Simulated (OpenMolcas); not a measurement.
# C3H2F4 (2,3,3,3-tetrafluoropropene): HF/3-21G

Wanted: an optimisation with harmonic vibrations of C3H2F4 (2,3,3,3-tetrafluoropropene). 

Program for the calculation: OpenMolcas 26.06.

1 further run of the same task is left out (set aside as unsound or not needed).

**1. The molecule**

C3H2F4 has 9 atoms, charge 0, and is taken as a singlet. As SMILES, `C=C(F)C(F)(F)F`. The shape is that of a PBE0-D4/def2-TZVP optimisation. The run starts from this shape.

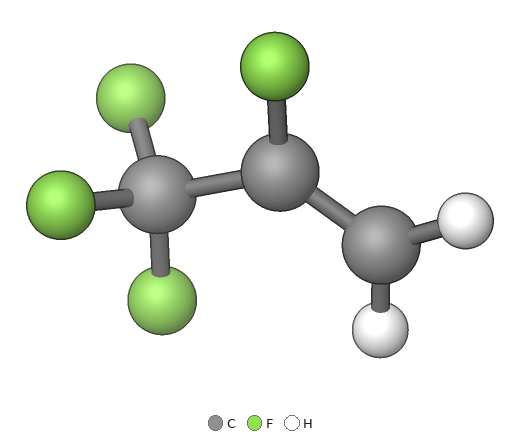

The structure, seen from a chosen angle (carbon grey, fluorine green, hydrogen white).

**2. An optimisation with harmonic vibrations at HF/3-21G**

Input file input.xyz:

```xyz
9

C      0.141300    -0.942200     1.073600
C     -0.034700    -0.525700    -0.161700
F     -0.225800    -1.353100    -1.186000
C     -0.050500     0.909300    -0.615200
F     -1.218900     1.216800    -1.184200
F      0.143300     1.739700     0.407600
F      0.905600     1.134000    -1.519800
H      0.136100    -1.999400     1.302000
H      0.292200    -0.225700     1.866800
```

Input file calc.inp:

```
&GATEWAY
  BASLIB = $CurrDir
  COORD = input.xyz
  BASIS = 3-21G
  GROUP = NoSym
>>> EXPORT MOLCAS_MAXITER=50
>>> Do While

&SEWARD

&SCF
  PRORBITALS = 0

&SLAPAF
>>> EndDo
>>> COPY $Project.Opt.xyz $CurrDir/final.xyz
>>> COPY $Project.slapaf.h5 $CurrDir/final.slapaf.h5

&MCKINLEY

&MCLR
  THERMOCHEMISTRY
  1
  1.0
  298.15
  End of PT
```

The basis set 3-21G is read from a file made from the Basis Set Exchange's data (not shown).

Run with:

```bash
$ export MOLCAS_MEM=1860
$ pymolcas calc.inp > calc.log
```

Output:

```text
--- Start Module: gateway ---

                                              &GATEWAY

                       available to each process: 1.9 GB of memory, 1 thread

 Basis Set     1 Label: C.3-21G
 Basis set is read from library:.
 basistype.tbl is not found

 Basis Set     2 Label: F.3-21G
 Basis set is read from library:.
 basistype.tbl is not found

 Basis Set     3 Label: C.3-21G
 Basis set is read from library:.
 basistype.tbl is not found

 Basis Set     4 Label: F.3-21G
 Basis set is read from library:.
 basistype.tbl is not found

 Basis Set     5 Label: H.3-21G
 Basis set is read from library:.
 basistype.tbl is not found

++    Symmetry information:
      ---------------------

                    Character Table for C1

                             E
                    a        1  x, y, xy, Rz, z, xz, Ry, yz, Rx, I
--

++    Basis set information:
      ----------------------

      Basis set label: C.3-21G.........

      Electronic valence basis set:
      ------------------
      Associated Effective Charge   6.000000 au
      Associated Actual Charge      6.000000 au
      Nuclear Model: Point charge

      Shell  nPrim  nBasis  Cartesian Spherical Contaminant
         s       6       3        X
         p       3       2        X

      Basis set label: F.3-21G.........

      Electronic valence basis set:
      ------------------
      Associated Effective Charge   9.000000 au
      Associated Actual Charge      9.000000 au
      Nuclear Model: Point charge

      Shell  nPrim  nBasis  Cartesian Spherical Contaminant
         s       6       3        X
         p       3       2        X

      Basis set label: C.3-21G.........

      Electronic valence basis set:
      ------------------
      Associated Effective Charge   6.000000 au
      Associated Actual Charge      6.000000 au
      Nuclear Model: Point charge

      Shell  nPrim  nBasis  Cartesian Spherical Contaminant
         s       6       3        X
         p       3       2        X

      Basis set label: F.3-21G.........

      Electronic valence basis set:
      ------------------
      Associated Effective Charge   9.000000 au
      Associated Actual Charge      9.000000 au
      Nuclear Model: Point charge

      Shell  nPrim  nBasis  Cartesian Spherical Contaminant
         s       6       3        X
         p       3       2        X

      Basis set label: H.3-21G.........

      Electronic valence basis set:
      ------------------
      Associated Effective Charge   1.000000 au
      Associated Actual Charge      1.000000 au
      Nuclear Model: Point charge

      Shell  nPrim  nBasis  Cartesian Spherical Contaminant
         s       3       2        X
--

++    Molecular structure info:
      -------------------------

                    ************************************************
                    **** Cartesian Coordinates / bohr, angstrom ****
                    ************************************************

     Center  Label                x              y              z                     x              y              z
        1      C1               0.267018      -1.780500       2.028810              0.141300      -0.942200       1.073600
        2      C2              -0.065573      -0.993429      -0.305569             -0.034700      -0.525700      -0.161700
        3      F3              -0.426700      -2.556988      -2.241215             -0.225800      -1.353100      -1.186000
[... 5 lines of this table left out ...]
        9      H9               0.552178      -0.426511       3.527741              0.292200      -0.225700       1.866800

                    ***************************************
                    *    InterNuclear Distances / bohr    *
                    ***************************************

               1 C1            2 C2            3 F3            4 C4            5 F5            6 F6
    1 C1       0.000000
    2 C2       2.485844        0.000000
    3 F3       4.395144        2.514330        0.000000
    4 C4       4.749527        2.844108        4.421715        0.000000
[... 4 lines of this table left out ...]
    9 H9       2.039950        3.923936        6.227197        5.197947        6.987601        4.634352

               7 F7            8 H8            9 H9
    7 F7       0.000000
    8 H8       8.100046        0.000000
    9 H9       6.993034        3.529985        0.000000

                    *******************************************
                    *    InterNuclear Distances / angstrom    *
                    *******************************************

               1 C1            2 C2            3 F3            4 C4            5 F5            6 F6
    1 C1       0.000000
    2 C2       1.315452        0.000000
    3 F3       2.325810        1.330526        0.000000
    4 C4       2.513341        1.505037        2.339871        0.000000
[... 4 lines of this table left out ...]
    9 H9       1.079495        2.076458        3.295291        2.750635        3.697679        2.452393

               7 F7            8 H8            9 H9
    7 F7       0.000000
    8 H8       4.286360        0.000000
    9 H9       3.700554        1.867988        0.000000

[... 83 lines left out ...]
      Nuclear repulsion energy =  334.19603623
[... 57 lines left out ...]
       Convergence after  11 Iterations
[... 41 lines left out ...]
      Dipole Moment (debye):
[... 99 lines left out ...]
 Convergence criterion on step/parameter<=: 3.0E-04
[... 35 lines left out ...]
Iter      Energy       Change     Norm      Max    Element    Max     Element     Final Energy Update Update   Index
[... 129 lines left out ...]
Iter      Energy       Change     Norm      Max    Element    Max     Element     Final Energy Update Update   Index
[... 68 lines left out ...]
Iter      Energy       Change     Norm      Max    Element    Max     Element     Final Energy Update Update   Index
[... 69 lines left out ...]
Iter      Energy       Change     Norm      Max    Element    Max     Element     Final Energy Update Update   Index
[... 70 lines left out ...]
Iter      Energy       Change     Norm      Max    Element    Max     Element     Final Energy Update Update   Index
[... 71 lines left out ...]
Iter      Energy       Change     Norm      Max    Element    Max     Element     Final Energy Update Update   Index
[... 72 lines left out ...]
Iter      Energy       Change     Norm      Max    Element    Max     Element     Final Energy Update Update   Index
[... 25 lines left out ...]
  Geometrical information of the final structure
[... 16 lines left out ...]
 * Nuclear coordinates of the final structure / angstrom *
[... 156 lines left out ...]
                                   SCF        iterations: Energy and convergence statistics
[... 13 lines left out ...]
 *                                                       Final Results                                                       *
[... 55 lines left out ...]
>>> COPY calc.slapaf.h5 final.slapaf.h5
[... 92 lines left out ...]
      Perturbation no:    1 converged in    6 steps.
[... 32 lines left out ...]
      Perturbation no:    4 converged in    7 steps.
[... 28 lines left out ...]
      Perturbation no:    7 converged in    7 steps.
[... 27 lines left out ...]
      Perturbation no:   10 converged in    6 steps.
[... 30 lines left out ...]
      Perturbation no:   13 converged in    7 steps.
[... 30 lines left out ...]
      Perturbation no:   16 converged in    6 steps.
[... 30 lines left out ...]
      Perturbation no:   19 converged in    7 steps.
[... 29 lines left out ...]
      Perturbation no:   22 converged in    5 steps.
[... 30 lines left out ...]
      Perturbation no:   25 converged in    6 steps.
[... 30 lines left out ...]
      Perturbation no:   28 converged in    8 steps.
[... 370 lines left out ...]
 Thermal contributions to INTERNAL ENERGY:
[... 83 lines left out ...]
 Thermal contributions to INTERNAL ENERGY:
[... 83 lines left out ...]
 Thermal contributions to INTERNAL ENERGY:
[... 485 lines left out ...]
      Perturbation no:    1 converged in    6 steps.
[... 32 lines left out ...]
      Perturbation no:    4 converged in    7 steps.
[... 28 lines left out ...]
      Perturbation no:    7 converged in    7 steps.
[... 27 lines left out ...]
      Perturbation no:   10 converged in    6 steps.
[... 30 lines left out ...]
      Perturbation no:   13 converged in    7 steps.
[... 30 lines left out ...]
      Perturbation no:   16 converged in    6 steps.
[... 30 lines left out ...]
      Perturbation no:   19 converged in    7 steps.
[... 29 lines left out ...]
      Perturbation no:   22 converged in    5 steps.
[... 30 lines left out ...]
      Perturbation no:   25 converged in    6 steps.
[... 30 lines left out ...]
      Perturbation no:   28 converged in    8 steps.
[... 370 lines left out ...]
 Thermal contributions to INTERNAL ENERGY:
[... 169 lines left out ...]
 Frequencies:
 ============
                         1         2         3         4         5         6

            Freq.      i3.33     i2.28     i1.54      0.02      0.03      0.05

                         7         8         9        10        11        12

            Freq.      61.29    250.79    252.08    402.48    446.79    520.34

                        13        14        15        16        17        18

            Freq.     608.06    637.37    743.97    827.22    854.18   1068.83

                        19        20        21        22        23        24

            Freq.    1175.22   1246.64   1313.38   1338.21   1489.69   1600.11

                        25        26        27

            Freq.    1938.20   3383.60   3476.22

 Masses:
 =======
  12  12  19  12  19  19  19   2   1

 Frequencies:
 ============
                         1         2         3         4         5         6

            Freq.      i3.32     i2.24     i1.51      0.02      0.03      0.05

                         7         8         9        10        11        12

            Freq.      60.60    245.24    249.74    384.96    444.26    515.28

                        13        14        15        16        17        18

            Freq.     580.54    632.10    692.34    760.98    813.45    999.73

                        19        20        21        22        23        24

            Freq.    1094.68   1234.31   1388.62   1416.50   1457.95   1525.47

                        25        26        27

            Freq.    1908.65   2529.89   3443.62

 Masses:
 =======
  12  12  19  12  19  19  19   3   1

 Frequencies:
 ============
                         1         2         3         4         5         6

            Freq.      i3.31     i2.21     i1.48      0.02      0.03      0.05

                         7         8         9        10        11        12

            Freq.      60.00    238.40    248.22    367.75    442.93    505.21

                        13        14        15        16        17        18

            Freq.     550.28    629.00    629.35    755.62    798.73    961.52

                        19        20        21        22        23        24

            Freq.    1078.29   1212.19   1388.46   1414.44   1433.32   1520.68

                        25        26        27

            Freq.    1853.84   2200.97   3443.00

 Masses:
 =======
  12  12  19  12  19  19  19   1   2

 Frequencies:
 ============
                         1         2         3         4         5         6

            Freq.      i3.28     i2.26     i1.53      0.02      0.03      0.05

                         7         8         9        10        11        12

            Freq.      59.65    248.80    252.86    383.43    439.81    522.61

                        13        14        15        16        17        18

            Freq.     601.29    640.40    675.06    753.33    830.80    936.47

                        19        20        21        22        23        24

            Freq.    1097.71   1283.58   1389.21   1402.90   1423.86   1529.16

                        25        26        27

            Freq.    1911.05   2543.35   3421.87

 Masses:
 =======
  12  12  19  12  19  19  19   1   3

 Frequencies:
 ============
                         1         2         3         4         5         6

            Freq.      i3.23     i2.23     i1.52      0.02      0.03      0.05

                         7         8         9        10        11        12

            Freq.      58.27    246.09    252.61    364.57    435.83    522.61

                        13        14        15        16        17        18

            Freq.     588.65    593.07    639.24    750.81    830.34    854.01

                        19        20        21        22        23        24

            Freq.    1082.63   1275.96   1368.12   1389.15   1419.54   1524.36

                        25        26        27

            Freq.    1863.75   2205.37   3421.19

  Full substitutions:
  -----------------------

 Masses:
 =======
  12  12  19  12  19  19  19   2   2

 Frequencies:
 ============
                         1         2         3         4         5         6

            Freq.      i3.27     i2.22     i1.50      0.02      0.03      0.05

                         7         8         9        10        11        12

            Freq.      59.10    245.19    247.23    367.84    439.28    514.29

                        13        14        15        16        17        18

            Freq.     576.77    621.98    629.63    724.65    813.41    922.27

                        19        20        21        22        23        24

            Freq.     952.78   1165.14   1288.13   1388.06   1417.99   1496.28

                        25        26        27

            Freq.    1881.76   2490.02   2590.55

 Masses:
 =======
  12  12  19  12  19  19  19   3   3

 Frequencies:
 ============
                         1         2         3         4         5         6

            Freq.      i3.22     i2.17     i1.47      0.02      0.03      0.04

                         7         8         9        10        11        12

            Freq.      57.41    238.39    242.60    341.03    435.74    488.33

                        13        14        15        16        17        18

            Freq.     542.50    548.82    621.66    701.09    797.45    846.18

                        19        20        21        22        23        24

            Freq.     881.46   1018.93   1265.45   1387.72   1417.56   1490.66

                        25        26        27

            Freq.    1780.54   2185.83   2225.23

 Masses:
 =======
  13  13  19  13  19  19  19   1   1

 Frequencies:
 ============
                         1         2         3         4         5         6

            Freq.      i3.31     i2.26     i1.52      0.02      0.03      0.04

                         7         8         9        10        11        12

            Freq.      60.70    250.06    251.27    397.80    444.11    518.60

                        13        14        15        16        17        18

            Freq.     606.36    631.76    726.23    824.41    853.97   1057.23

                        19        20        21        22        23        24

            Freq.    1162.36   1262.03   1348.58   1374.89   1468.61   1592.56

                        25        26        27

            Freq.    1870.01   3375.92   3462.05

 Masses:
 =======
  14  14  19  14  19  19  19   1   1

 Frequencies:
 ============
                         1         2         3         4         5         6

            Freq.      i3.30     i2.24     i1.51      0.02      0.03      0.04

                         7         8         9        10        11        12

            Freq.      60.16    248.96    249.51    393.03    441.67    514.65

                        13        14        15        16        17        18

            Freq.     600.46    623.58    709.03    817.94    853.81   1046.49

                        19        20        21        22        23        24

            Freq.    1151.39   1233.31   1312.82   1337.78   1425.72   1583.30

                        25        26        27

            Freq.    1809.84   3369.57   3449.99

--

      The response parameters are written to the file RESP.
--- Stop Module: mclr /rc=_RC_ALL_IS_WELL_ ---
--- Module mclr spent 4 seconds ---

.##################.
.# Happy landing! #.
.##################.

    Timing: Wall=36.64 User=27.64 System=8.90
```

It took 37 s on 1 thread of Intel Xeon Platinum 8375C at 2.90GHz (Ice Lake), shared host; peak memory 0.41 GiB.

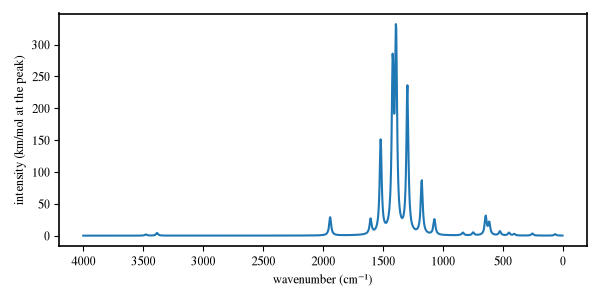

Harmonic infrared spectrum, unscaled, lines broadened by 10 cm⁻¹.

**3. What came out**

At HF/3-21G:

```
                                                           quantity             value
                                                       total energy     -509.72648 Eh
                                                      dipole moment            2.89 D
                                                        HOMO energy         -11.74 eV
                                                        LUMO energy           3.53 eV
                                                      HOMO–LUMO gap          15.27 eV
                                         lowest harmonic wavenumber           61 cm⁻¹
                                        highest harmonic wavenumber         3476 cm⁻¹
                                                  zero-point energy      142.9 kJ/mol
ideal-gas entropy at 298.15 K and 1 atm (symmetry number 1 as used)  79.2 cal/(mol K)
```

**Reading.** At the final geometry: Bond lengths: C1–C2 1.300 Å, C2–F3 1.355 Å, C2–C4 1.483 Å, C4–F5 1.348 Å, C4–F6 1.346 Å, C4–F7 1.348 Å, C1–H8 1.069 Å, C1–H9 1.067 Å. Some angles: C1–C2–F3 123.9°, C1–C2–C4 124.1°, F3–C2–C4 111.9°, C2–C4–F5 111.5°, C2–C4–F6 110.5°, C2–C4–F7 111.5°, F5–C4–F6 108.1°, F5–C4–F7 106.9°, F6–C4–F7 108.1°, C2–C1–H8 120.9°. All 21 modes are real, so the shape is a minimum at this level. Mulliken charges run from -0.44 on C1 to +1.15 on C4.
